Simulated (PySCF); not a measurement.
F3H4PSi2

```json
{"atom": "F", "x (Å)": "1.7324", "y (Å)": "-1.4852", "z (Å)": "-0.8397"}
{"atom": "Si", "x (Å)": "1.4388", "y (Å)": "-0.3716", "z (Å)": "0.2592"}
{"atom": "F", "x (Å)": "1.3534", "y (Å)": "-1.2427", "z (Å)": "1.5888"}
{"atom": "F", "x (Å)": "2.8539", "y (Å)": "0.3353", "z (Å)": "0.4089"}
{"atom": "Si", "x (Å)": "-0.3517", "y (Å)": "0.9918", "z (Å)": "-0.1550"}
{"atom": "P", "x (Å)": "-2.3329", "y (Å)": "-0.0353", "z (Å)": "-0.3661"}
{"atom": "H", "x (Å)": "-0.4921", "y (Å)": "1.9608", "z (Å)": "0.9409"}
{"atom": "H", "x (Å)": "-0.1227", "y (Å)": "1.7318", "z (Å)": "-1.4040"}
{"atom": "H", "x (Å)": "-1.8790", "y (Å)": "-1.0390", "z (Å)": "-1.2109"}
{"atom": "H", "x (Å)": "-2.1911", "y (Å)": "-0.8412", "z (Å)": "0.7554"}
```

Geometry: GFN2-xTB.

These are results of PySCF 2.14.0, wB97X-D/def2-SVPD, SCF density, gas phase, not measurements.

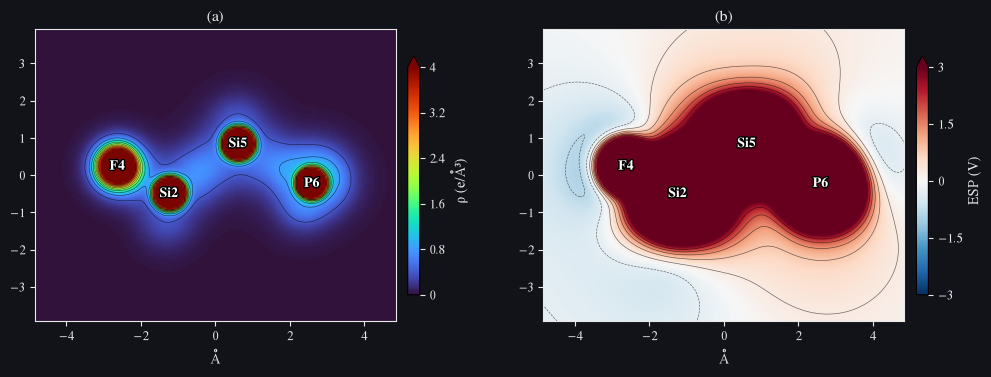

Figure 1. (a) electron density; (b) electrostatic potential on the plane of atoms Si2, Si5 and P6.

Interpret the plot.

- Atoms in the plane: Si, F and P.
- Si–F (1.59 Å): the density is about 1.1 e/Å³ at the midpoint.
- Si–P (2.24 Å): ρ at the midpoint is about 0.74 e/Å³.
- Si–Si (2.29 Å): the density is about 0.73 e/Å³ at the midpoint.
- In this plane, outside the dense part of the molecule, the potential is most negative (−0.9 V) near F4.

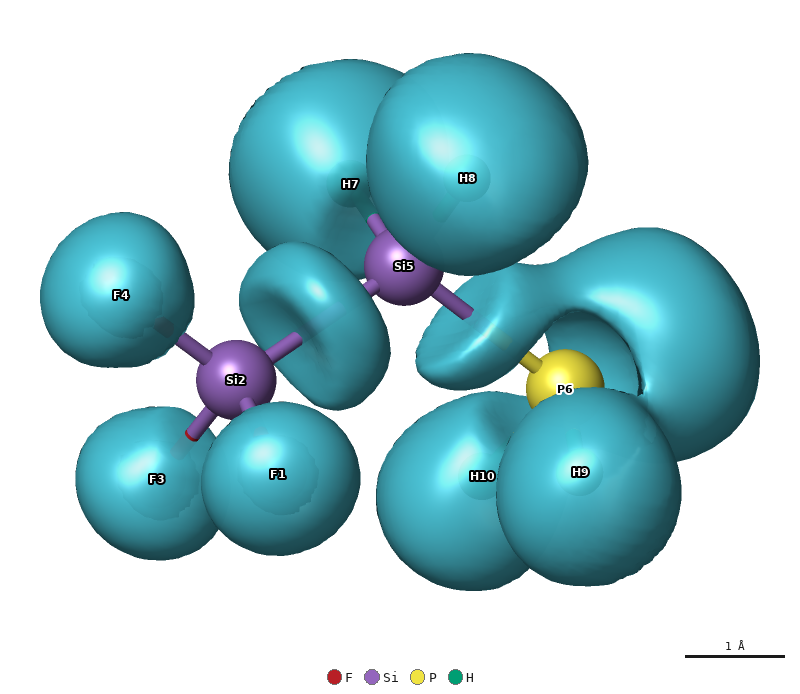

Figure 2. Isosurface of the electron localisation function at 0.75 (cyan), seen at an oblique angle. Only the valence region is drawn (cores and ρ < 0.01 e/Å³ removed).

Describe the localisation domains.

The surface consists of one region between bonded Si–Si atoms (shared pairs), two regions around hydrogen nuclei, three regions wrapped around F (its lone pairs, merged into a ring or cap) and one joined region spread over several atoms (H, P), in which their bonds and any lone pairs are merged. Along the contacts the grid gives the following. Si–F (1.59 Å): the ELF peaks at about 0.85 in the valence shell of F, 0.6 Å from its nucleus, and is about 0.45 at the midpoint. Si–P (2.24 Å): the ELF peaks at about 0.95 between the atoms (a shared electron pair).

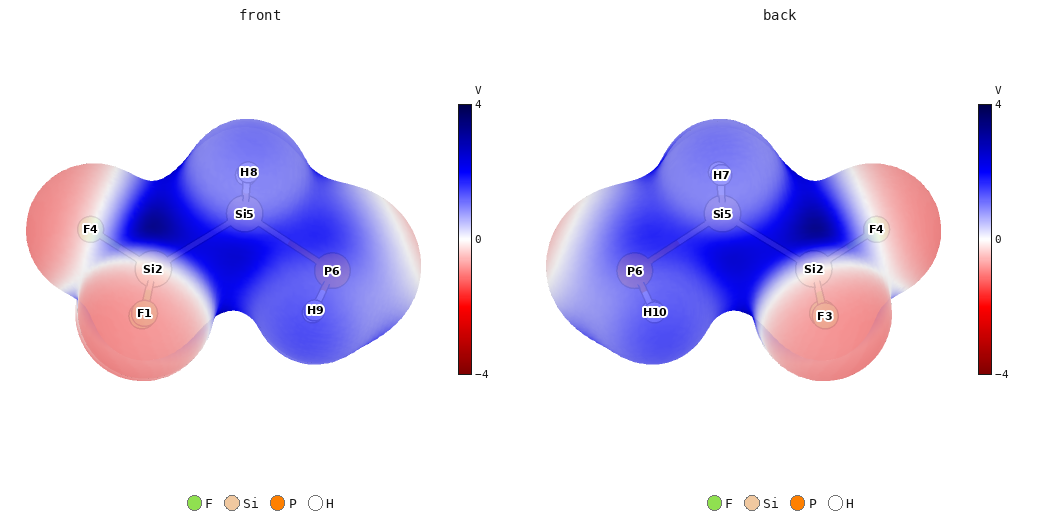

Figure 3. The molecular electrostatic potential painted on the density surface at 0.004 e/bohr³, seen from the front and from behind; the colour scale runs from red (negative) to blue (positive).

Describe the electrostatic potential map.

The most negative region (about −0.9 V) lies over F1, F3 and F4, the most positive (about +3.1 V) over Si2.

What dipole moment does the calculation give?

Its dipole moment is 2.76 D.

Timing: the TDDFT wB97X-D/def2-SVPD run behind this (10 atoms in its input) took 45 s on one thread of Intel Xeon at 2.7 GHz, with a peak memory of 0.72 GiB. The host was shared with other jobs.
